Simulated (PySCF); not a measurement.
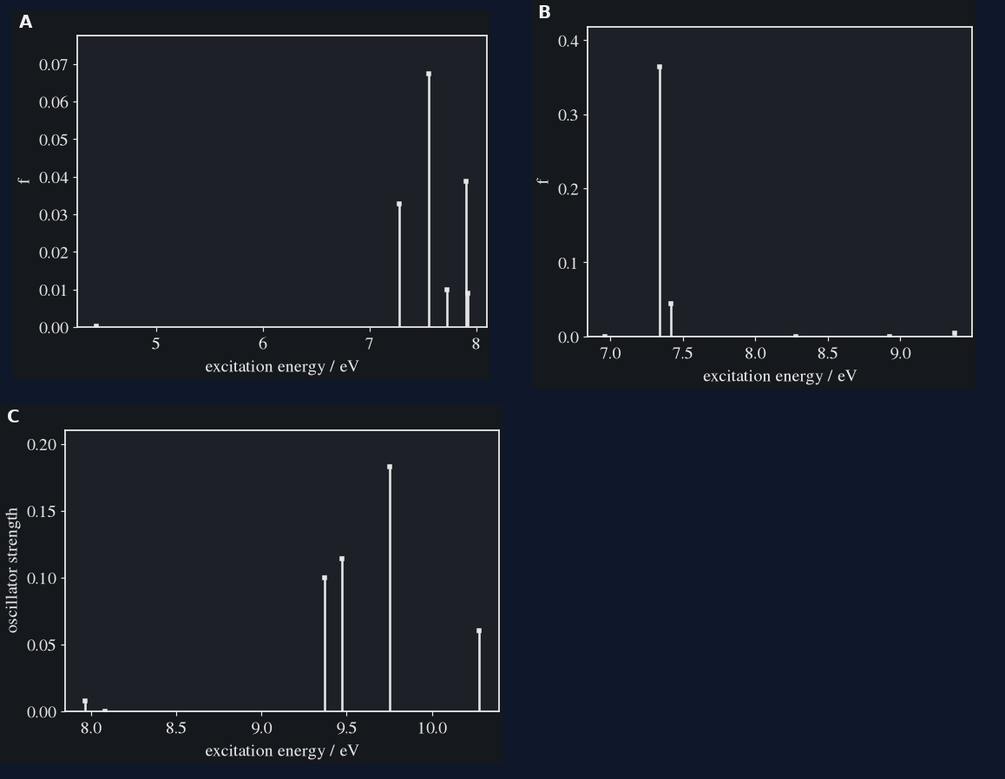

Vertical TDDFT excitations, CAM-B3LYP/def2-SVPD (IEF-PCM dimethylsulfoxide) with PySCF 2.14.0, at a PBE0-D3(BJ)/def2-SVP geometry (no frequency check). Each panel shows the lowest singlet states that were computed.

> Pair each panel with its molecule.
1. C₂H₂F₂ (trans-1,2-difluoroethene), SMILES F/C=C/F
2. CHClF₂, SMILES FC(F)Cl
3. C₇H₉FO, SMILES O=C1C[C@@H]2C[C@H](F)[C@H]1C2

A: 3 (S1 at 4.44 eV, brightest at 7.55 eV)
B: 1 (S1 at 6.97 eV, brightest at 7.34 eV)
C: 2 (S1 at 7.97 eV, brightest at 9.75 eV)

Limits of at least one run: core orbitals are frozen in the response; states above the negative HOMO energy depend on the basis.

Run times: 3 timed runs behind this (TDDFT CAM-B3LYP/def2-SVPD; inputs of 5 to 18 atoms) took 11 s to 2.2 min of wall time each, on one thread of AMD EPYC or Intel Xeon at 2.5 GHz. The hosts were shared, so the times are rough.
